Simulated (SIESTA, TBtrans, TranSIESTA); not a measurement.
# Green-function transport: two K(110) faces with their outer planes 3.2 Å apart, part 2 of 3

How does two K(110) faces with their outer planes 3.2 Å apart carry current as the voltage rises? The current runs along the third cell vector; the first and last atoms are layers of the leads.

SIESTA 5.4.2, TranSIESTA 5.4.2 and TBtrans 5.4.2; PBE, numerical atomic orbitals (DZP), PseudoDojo norm-conserving files converted to PSML; Green functions with half-infinite leads (the session's first sound run).

So far. Step 2 (One principal layer of the lead): SIESTA lists orbital radii in bohr. The longest on the lead's atoms, 10.01 bohr, is 5.30 Å, so two such orbitals overlap up to 10.60 Å; the nearest atoms of layers two apart are 11.51 Å apart. The projectors of the pseudopotentials let the Hamiltonian reach a little farther than the overlap. Step 3 (The junction at zero bias): The open region is not held to a fixed charge; it ends 2.2e-4 electron under neutrality, which is small.

## (4) T(E) at 0 V

This step: PBE, numerical atomic orbitals (DZP), PseudoDojo norm-conserving files converted to PSML; open system by non-equilibrium Green functions (TBtrans 5.4.2).

T(E) comes from the Green function of the saved Hamiltonian with both leads attached, energy by energy.

Input file TBT.fdf:

```
TS.Voltage 0 eV
%block TBT.k
  10 0 0 0.0
  0 12 0 0.0
  0 0 1 0.0
%endblock TBT.k
%block TBT.Contour.line
  from -1.02 eV to 1.02 eV
  delta 0.04 eV
  method mid-rule
%endblock TBT.Contour.line
TBT.T.Bulk true
TBT.DOS.Gf true
TBT.T.Eig 0
TBT.Elecs.Eta 0.0001 eV
%include DEV.fdf
```

On the command line:

```
OMP_NUM_THREADS=1 mpirun -n 4 tbtrans TBT.fdf > main.tbt0.out
```

What it wrote:

```text
[set-up: chosen lines alone; mixer, timer, moment and ruler lines and repeats of a warning are left out throughout]
                           *  WELCOME TO TBtrans  *
reinit: Reading from file TBT.fdf
reinit: System Label: DEV
tbt: Number of transport k-points = 62
tbt: Electronic temperature (reference)             =  300.0000 K
tbt: No applied bias
tbt:           >> Electrodes <<
tbt: >> Left
tbt:   Chemical shift                               =    0.000000 eV
tbt:   Electronic temperature                       =  300.000000 K
tbt:   Electrode self-energy imaginary Eta          =  0.1000E-03 eV
tbt: >> Right
tbt:   Chemical shift                               =    0.000000 eV
tbt:   Electronic temperature                       =  300.000000 K
tbt:   Electrode self-energy imaginary Eta          =  0.1000E-03 eV
ts:              >> TBtrans contour <<
 Left principal cell is perfect!
 Right principal cell is perfect!
Region (4): [A]-device
  [ 3 -- 6 ]
  [ 1 -- 2 ]
  [ 3 -- 4 ]
  [ 7 -- 8 ]
  [ 5 -- 6 ]
Region (3): [TRI] device region
tbt: [memory] sum of electrode and sparse: 481.766 kB
tbt: Estimated file size of DEV.TBT.nc: 930.809 kB
[...]
Currents (ensure entire Fermi function window):
Left -> Right, V [V] / I [A]:  0.00000     V /  0.00000     A
Left -> Right, V [V] / P [W]:  0.00000     V /  0.00000     W
```

It took 2 s on 4 MPI ranks of Arm Neoverse V1, shared host; peak memory 0.17 GiB.

This step gave:

```yaml
transmission_at_the_fermi_level: 0.8285
open_channels_of_the_lead: 0.8579
conductance: 0.8271 G₀
conductance_per_area: 3.25e14 S/m²
thermopower: -3.784 μV/K
```

One spin. Table of transmission by energy, zero at the Fermi level:

```
energy (eV)  transmission
     -1.000         0.442
     -0.840         0.475
     -0.680         0.546
     -0.520         0.611
     -0.400         0.672
     -0.240         0.716
     -0.080         0.791
      0.000         0.829
      0.080         0.860
      0.240         0.916
      0.400         0.989
      0.520          1.04
      0.600          1.06
      0.680          1.05
      0.840         0.998
      0.960          1.13
      1.000          1.08
```

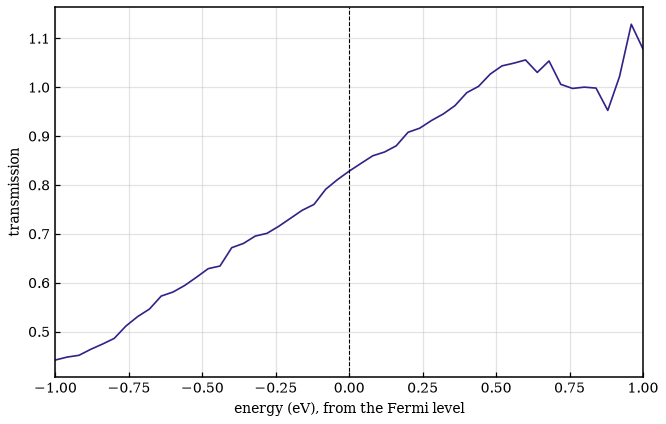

Transmission against energy.

At the mean Fermi level; k in fractions of b1, b2. Transmission by k, the first 40 of 62 rows:

```
  k1         k2    weight         t
-0.4   5.00e-18   0.01667    0.9776
-0.3  -4.04e-18   0.01667    0.9956
-0.2   2.50e-18   0.01667     0.999
-0.1   1.25e-18   0.01667    0.9995
   0          0  0.008333    0.9995
 0.5  -1.82e-17  0.008333     1.492
-0.4    0.08333   0.01667    0.9408
-0.3    0.08333   0.01667    0.9878
-0.2    0.08333   0.01667    0.9975
-0.1    0.08333   0.01667    0.9994
   0    0.08333   0.01667    0.9996
 0.1    0.08333   0.01667    0.9995
 0.2    0.08333   0.01667    0.9992
 0.3    0.08333   0.01667    0.9976
 0.4    0.08333   0.01667    0.9891
 0.5    0.08333   0.01667    0.9499
-0.4     0.1667   0.01667   3.40e-8
-0.3     0.1667   0.01667    0.9599
-0.2     0.1667   0.01667    0.9907
-0.1     0.1667   0.01667    0.9978
   0     0.1667   0.01667    0.9993
 0.1     0.1667   0.01667    0.9994
 0.2     0.1667   0.01667    0.9991
 0.3     0.1667   0.01667    0.9979
 0.4     0.1667   0.01667    0.9927
 0.5     0.1667   0.01667    0.9688
-0.4       0.25   0.01667    0.8595
-0.3       0.25   0.01667  5.22e-10
-0.2       0.25   0.01667    0.9623
-0.1       0.25   0.01667    0.9897
   0       0.25   0.01667    0.9967
 0.1       0.25   0.01667    0.9984
 0.2       0.25   0.01667    0.9984
 0.3       0.25   0.01667    0.9971
 0.4       0.25   0.01667    0.9923
 0.5       0.25   0.01667     0.974
-0.4     0.3333   0.01667    0.8723
-0.3     0.3333   0.01667  7.91e-12
-0.2     0.3333   0.01667  1.54e-10
-0.1     0.3333   0.01667    0.9511
```

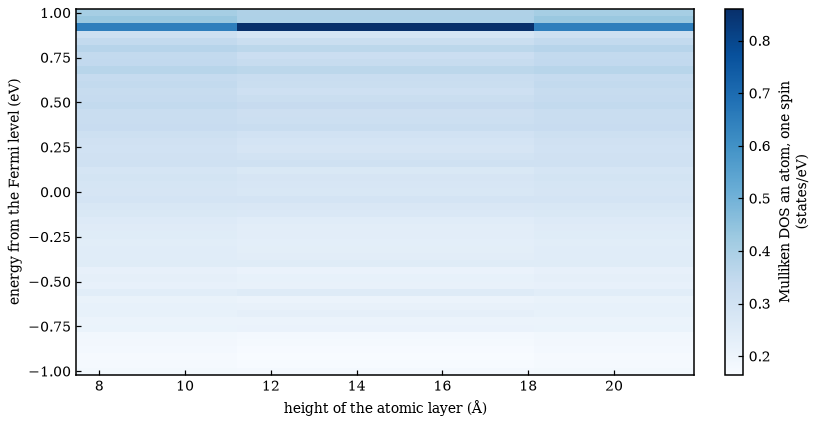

Mulliken DOS an atom, one spin over height of the atomic layer and energy from the Fermi level.

One spin. Open channels of the lead against energy, zero at the Fermi level:

```
energy (eV)  open channels of the lead
     -1.000                      0.475
     -0.800                      0.525
     -0.600                      0.608
     -0.400                      0.708
     -0.200                      0.758
      0.000                      0.858
      0.200                      0.941
      0.400                       1.02
      0.600                       1.09
      0.800                       1.04
      1.000                       1.12
```

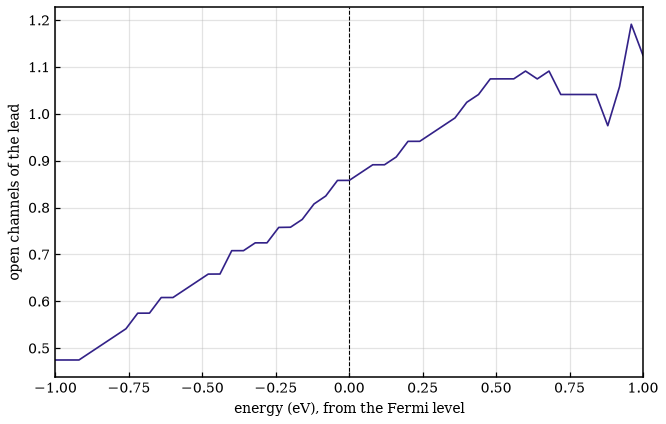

Open channels of the lead against energy.

One spin; device region. Density of states, device against energy, zero at the Fermi level; read off at these points:

```
energy (eV)  density of states, device (states/eV)
     -1.000                                  0.722
     -0.840                                  0.721
     -0.680                                  0.897
     -0.520                                  0.880
     -0.400                                  0.987
     -0.240                                  0.976
     -0.080                                   1.09
      0.000                                   1.12
      0.080                                   1.15
      0.240                                   1.16
      0.400                                   1.29
      0.520                                   1.32
      0.680                                   1.46
      0.800                                   1.47
      0.840                                   1.34
      0.920                                   3.03
      1.000                                   1.60
```

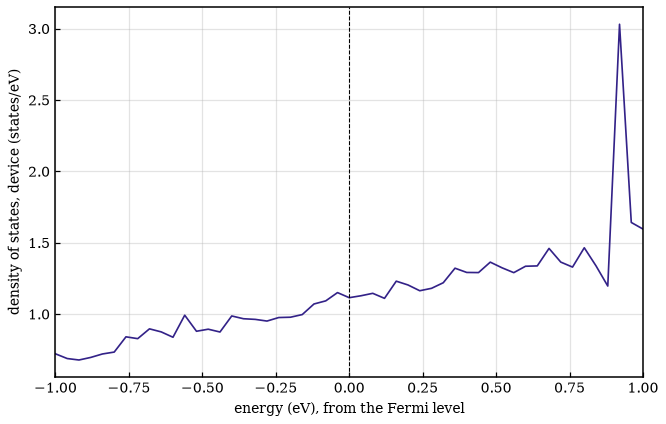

Density of states, device, plotted against energy.

The conductance is 0.827 G0. By hand: With G0 = 2e²/h = 77.48 µS, G = 0.827 × 77.48 µS = 64.1 µS, a resistance of 15.6 kΩ a cell. Mott's formula S = −(π²k²T/3e) d ln T/dE has the factor 7.33 µV/K × eV at 300 K; T(−0.05 eV) = 0.8062 and T(+0.05 eV) = 0.8482 give a slope of 0.507 per eV and S ≈ -3.72 µV/K, against -3.78 from the full integral. Per area that is a resistance of 0.00308 Ω µm², or 0.122 fΩ m² once the contact resistance of the lead's 0.8613 channels (thermal mean) is taken off.

## (5) The open system under bias, bias -0.3 V

This step: PBE, numerical atomic orbitals (DZP), PseudoDojo norm-conserving files converted to PSML; open system by non-equilibrium Green functions (TranSIESTA 5.4.2).

The lower lead's level is set to -0.15 eV and the upper one's to +0.15 eV. The run starts from the density of the voltage before, since a large jump in bias often fails to converge.

Input file DEV.fdf:

```
SystemLabel DEV
NumberOfAtoms 8
NumberOfSpecies 1
%block ChemicalSpeciesLabel
  1 19 K
%endblock ChemicalSpeciesLabel
LatticeConstant 1.0 Ang
%block LatticeVectors
  5.280000 0.000000 0.000000
  2.640000 3.733524 0.000000
  0.000000 0.000000 29.334667
%endblock LatticeVectors
AtomicCoordinatesFormat Ang
%block AtomicCoordinatesAndAtomicSpecies
  0.000000 0.000000 1.866762 1
  2.640000 0.000000 5.600286 1
  0.000000 0.000000 9.333810 1
  2.640000 0.000000 13.067333 1
  0.000000 0.000000 16.267333 1
  2.640000 0.000000 20.000857 1
  0.000000 0.000000 23.734381 1
  2.640000 0.000000 27.467905 1
%endblock AtomicCoordinatesAndAtomicSpecies
XC.Functional GGA
XC.Authors PBE
PAO.BasisSize DZP
PAO.EnergyShift 0.01 Ry
PAO.SplitNorm 0.15
Mesh.Cutoff 300 Ry
ElectronicTemperature 300 K
Spin non-polarized
MaxSCFIterations 120
SCF.MustConverge true
SCF.DM.Tolerance 0.002
SCF.H.Tolerance 0.03 eV
TS.SCF.DM.Tolerance 0.0001
TS.SCF.H.Tolerance 3.675e-04 Ry
SCF.Mixer.Method Pulay
SCF.Mixer.Weight 0.05
SCF.Mixer.History 4
WriteMullikenPop 1
%block kgrid.MonkhorstPack
  6 0 0 0.0
  0 6 0 0.0
  0 0 2 0.0
%endblock kgrid.MonkhorstPack
%block TS.Elecs
  Left
  Right
%endblock TS.Elecs
%block TS.Elec.Left
  HS ELEC.TSHS
  DM-init bulk
  chemical-potential Left
  semi-inf-direction -A3
  electrode-position 1
  bulk true
  Eta 0.0001 eV
  Out-of-core true
  tbt.Out-of-core false
%endblock TS.Elec.Left
%block TS.Elec.Right
  HS ELEC.TSHS
  DM-init bulk
  chemical-potential Right
  semi-inf-direction +A3
  electrode-position end -1
  bulk true
  Eta 0.0001 eV
  Out-of-core true
  tbt.Out-of-core false
%endblock TS.Elec.Right
%block TS.ChemPots
  Left
  Right
%endblock TS.ChemPots
%block TS.ChemPot.Left
  mu V/2
  contour.eq
    begin
      C-Left
      T-Left
    end
%endblock TS.ChemPot.Left
%block TS.Contour.C-Left
  part circle
  from -60.0 eV + V/2 to -10 kT + V/2
  points 40
  method g-legendre
%endblock TS.Contour.C-Left
%block TS.Contour.T-Left
  part tail
  from prev to inf
  points 10
  method g-fermi
%endblock TS.Contour.T-Left
%block TS.ChemPot.Right
  mu -V/2
  contour.eq
    begin
      C-Right
      T-Right
    end
%endblock TS.ChemPot.Right
%block TS.Contour.C-Right
  part circle
  from -60.0 eV - V/2 to -10 kT - V/2
  points 40
  method g-legendre
%endblock TS.Contour.C-Right
%block TS.Contour.T-Right
  part tail
  from prev to inf
  points 10
  method g-fermi
%endblock TS.Contour.T-Right
TS.Elecs.Neglect.Principal true
TS.Contours.Eq.Pole 2.5 eV
%block TS.Contours.nEq
  neq
%endblock TS.Contours.nEq
%block TS.Contour.nEq.neq
  part line
  from -|V|/2 - 5 kT to |V|/2 + 5 kT
  delta 0.02 eV
  method mid-rule
%endblock TS.Contour.nEq.neq
Diag.ParallelOverK true
SaveElectrostaticPotential true
DM.UseSaveDM true
SolutionMethod transiesta
TS.Voltage -0.3 eV
TS.SCF.dQ.Converge false
TS.Contours.nEq.Eta 0.005 eV
```

On the command line:

```
OMP_NUM_THREADS=1 mpirun -n 4 siesta DEV.fdf > main.scf-0.3.out
```

What it wrote:

```text
[set-up: chosen lines alone; mixer, timer, moment and ruler lines and repeats of a warning are left out throughout]
                           *  WELCOME TO SIESTA  *
reinit: Reading from file DEV.fdf
reinit: System Label: DEV
Semicore shell(s) with  8 electrons included in the valence for K
# WARNING: This information might be incomplete!
siesta: System type = bulk
initatomlists: Number of atoms, orbitals, and projectors:      8    72   144
redata: Spin configuration                          = none
redata: Mesh Cutoff                                 =   300.0000 Ry
redata: Max. number of SCF Iter                     =      120
Total number of electrons:    72.000000
siesta: k-grid: Number of k-points = 46
Electrode: Left has very few k-points in the semi-infinite direction, at least 20 is recommended.
ts: Voltage                                         =   -0.3000 Volts
ts: Electronic temperature                          =  300.000000 K
ts: Solution method                                 =    BTD
ts:           >> Electrodes <<
ts: >> Left
ts:   Semi-infinite direction for electrode         = negative wrt. E3
ts:   Chemical shift                                =   -0.150000 eV
ts:   Electronic temperature                        =  300.000000 K
ts:   Bulk H, S in electrode region                 =    T
ts: >> Right
ts:   Semi-infinite direction for electrode         = positive wrt. E3
ts:   Chemical shift                                =    0.150000 eV
ts:   Electronic temperature                        =  300.000000 K
ts:   Bulk H, S in electrode region                 =    T
ts:            >> Residual contour <<
ts:    Number of poles                              =   16
ts:    Number of poles                              =   16
ts:          >> Equilibrium contour <<
ts:         >> non-Equilibrium contour <<
 Left principal cell is perfect!
 Right principal cell is perfect!
Attempting to read DM, EDM from TSDE file... Succeeded...
                     *  WELCOME TO TRANSIESTA  *
InitMesh: MESH = 50 x 48 x 324 = 777600
InitMesh: Mesh cutoff (required, used) =   300.000   337.155 Ry
[...]
transiesta: Charge distribution, target =     72.00000
Total charge                  [Q]  :     71.99996
Device                        [D]  :     35.81250
Left                          [E1] :    17.80221
Left                 / device [C1] :     0.19262
Right                         [E2] :    17.80221
Right                / device [C2] :     0.19262
Other                         [O]  :      0.19779
Excess charge                [dQ]  : -4.22750E-05
ts-q:         D        E1        C1        E2        C2         dQ
ts-q:    35.551    17.802     0.082    17.802     0.200 -0.366E+00
[...]
iscf     Eharris(eV)        E_KS(eV)     FreeEng(eV)     dDmax    Ef(eV) dHmax(eV)
ts-scf:    1    -8099.887931    -8102.819804    -8102.819804  0.052144 -2.841798  5.408844
ts-q:    36.417    17.802     0.287    17.802     0.215  0.722E+00
ts-scf:    2    -8100.542966    -8105.692844    -8105.692844  0.173409 -2.841798 10.844192
ts-q:    35.819    17.802     0.182    17.802     0.206  0.949E-02
ts-scf:    3    -8101.667604    -8104.518941    -8104.518941  0.132397 -2.841798  0.738440
ts-q:    35.861    17.802     0.177    17.802     0.200  0.395E-01
ts-scf:    4    -8104.545070    -8104.540800    -8104.540800  0.012306 -2.841798  0.526920
ts-q:    35.824    17.802     0.184    17.802     0.196  0.617E-02
ts-scf:    5    -8104.359106    -8104.458869    -8104.458869  0.007327 -2.841798  0.400777
ts-q:    35.822    17.802     0.180    17.802     0.188 -0.748E-02
ts-scf:    6    -8104.260283    -8104.363105    -8104.363105  0.006014 -2.841798  0.125724
ts-q:    35.827    17.802     0.183    17.802     0.187 -0.115E-02
ts-scf:    7    -8104.409955    -8104.385766    -8104.385766  0.001082 -2.841798  0.085889
ts-q:    35.827    17.802     0.185    17.802     0.185 -0.109E-02
ts-scf:    8    -8104.379190    -8104.382526    -8104.382526  0.000847 -2.841798  0.042861
ts-q:    35.829    17.802     0.186    17.802     0.184  0.155E-02
ts-scf:    9    -8104.397363    -8104.389647    -8104.389647  0.000718 -2.841798  0.029569
ts-q:    35.828    17.802     0.186    17.802     0.184  0.660E-03
ts-scf:   10    -8104.380415    -8104.385116    -8104.385116  0.000329 -2.841798  0.029362
ts-q:    35.830    17.802     0.186    17.802     0.183  0.149E-02
ts-scf:   11    -8104.379812    -8104.382393    -8104.382393  0.000639 -2.841798  0.023542
ts-q:    35.830    17.802     0.186    17.802     0.182  0.310E-03
ts-scf:   12    -8104.350809    -8104.366712    -8104.366712  0.000902 -2.841798  0.004134
ts-q:    35.830    17.802     0.186    17.802     0.182  0.629E-04
ts-scf:   13    -8104.363657    -8104.365202    -8104.365202  0.000129 -2.841798  0.004961
ts-q:    35.830    17.802     0.186    17.802     0.182  0.214E-03
ts-scf:   14    -8104.368220    -8104.366699    -8104.366699  0.000094 -2.841798  0.002256
SCF Convergence by DM+H criterion
max |DM_out - DM_in|         :     0.0000937000
max |H_out - H_in|      (eV) :     0.0022564573
     Q(TS) - Q(dev)          :     0.0002139757
SCF cycle converged after 14 iterations
[...]
siesta: E_KS(eV) =            -6537.1557
[...]
Max    0.199701    constrained
[...]
Max    0.199701    constrained
[...]
transiesta: Charge distribution, target =     72.00000
Total charge                  [Q]  :     72.00021
Device                        [D]  :     35.83007
Left                          [E1] :    17.80221
Left                 / device [C1] :     0.18617
Right                         [E2] :    17.80221
Right                / device [C2] :     0.18176
Other                         [O]  :      0.19779
Excess charge                [dQ]  :  2.13976E-04
[...]
siesta: Final energy (eV):
siesta:  Band Struct. =   -1484.564180
siesta:       Kinetic =    2226.189748
siesta:       Hartree =    2062.012456
siesta:         Edftu =       0.000000
siesta:       Eso     =       0.000000
siesta:    Ext. field =       0.000000
siesta:         Exch. =   -1286.584306
siesta:         Corr. =     -95.428375
siesta:     Bulk bias =       0.000000
siesta:   Exch.-corr. =   -1382.012681
siesta:  Ion-electron =   -6561.743657
siesta:       Ion-ion =   -2881.601613
siesta:       Ekinion =       0.000000
siesta: D3 dispersion =       0.000000
siesta:         Total =   -6537.155746
ts:         E-dN  =      -3.285653
ts:     Band Stru =    -742.898706
ts:       Kinetic =    1113.580402
ts:      Ion-elec =   -7016.345264
ts:         Total =   -8104.366699
siesta:         Fermi =      -2.841798
siesta: Atomic forces (eV/Ang):
siesta:      1    0.000374    0.000225    0.002267
siesta:      2    0.007161    0.016872   -0.081112
siesta:      3   -0.000647    0.000817    0.064836
siesta:      4    0.000093   -0.000443   -0.199701
siesta:      5   -0.000073   -0.000698    0.193449
siesta:      6    0.000292   -0.000172    0.127193
siesta:      7   -0.006074   -0.014660   -0.107107
siesta:      8   -0.001125   -0.001942    0.010275
siesta: ----------------------------------------
siesta:    Tot   -0.000000   -0.000001    0.010099
[...]
WARNING: BASIS_ENTHALPY and BASIS_HARRIS_ENTHALPY files are deprecated. They will be removed in future releases.
[...]
Mulliken Atomic Populations:
Atom #   charge [q] valence [e]  Species
     1     0.000370    8.999630  K
     2     0.005437    8.994563  K
     3    -0.002894    9.002894  K
     4    -0.005336    9.005336  K
     5     0.003053    8.996947  K
     6    -0.008860    9.008860  K
     7     0.008248    8.991752  K
     8    -0.000232    9.000232  K
--------------------
 Total    -0.000214
[...]
Job completed
Job completed
```

Elapsed: 15 s, on 4 MPI ranks; peak memory 0.92 GiB.

Numbers from this step:

```
excess charge of the open region : 2.14e-4 e
```

Electrostatic, planar mean. Table of potential energy less that at 0 V, bias -0.3 V by z:

```
z (Å)  potential energy less that at 0 V, bias -0.3 V (eV)
    0                                               -0.150
    2                                               -0.160
    4                                               -0.169
    6                                               -0.170
    8                                               -0.113
   10                                              -0.0791
   12                                              -0.0824
   14                                               -0.108
   16                                               -0.128
   18                                               -0.102
   20                                              -0.0610
   22                                               0.0810
   24                                                0.177
   26                                                0.169
   28                                                0.158
```

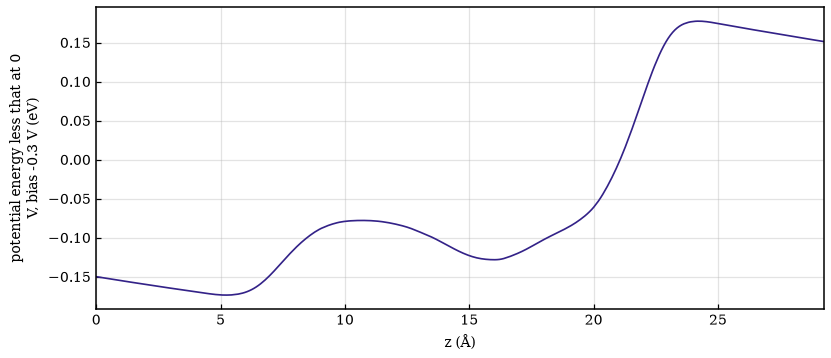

Potential energy less that at 0 V, bias -0.3 V against z.

The open region is not held to a fixed charge; it ends 2.1e-4 electron over neutrality, which is small. Over a third of the bias falls in the electrode layers or within 2 Å of them; a longer scattering region was not tried.

(Part 2 of 3 ends here.)

[Logs are printed without paths, hosts, clocks, repeated set-up lines and the standing remarks that a program may print on its own settings, such as how far it seeks lower states.]

[Hosts, paths, dates, database ids (printed as entryN), source tags and the programs' standing remarks are cut or masked in the printed files.]

[The hand estimate by Mott's formula is printed only where it lies within 25 % of the full integral.]
